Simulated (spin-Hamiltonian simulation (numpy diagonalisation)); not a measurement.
# Repolarisation of muonium with an anisotropic coupling

Computed from the exact levels of a muon and an electron spin that couple to one another. The muon's hyperfine coupling is 60.8 MHz along its axis and −26.2 MHz across it; the field makes 54.7° with the axis. In the right-hand plot larger points have a larger amplitude, and those under 0.02 are left out.

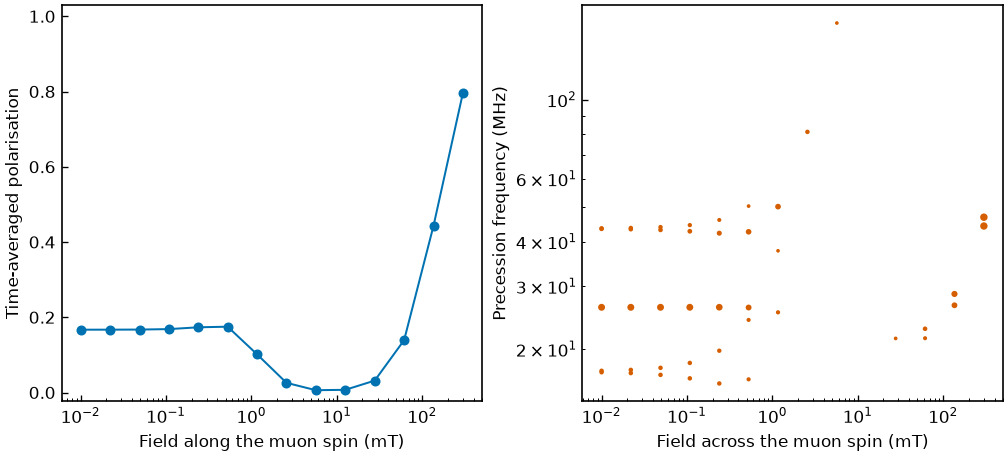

At the lowest field the muon keeps 17 % of its polarisation on average; at 300 mT along its spin it keeps 80 %.
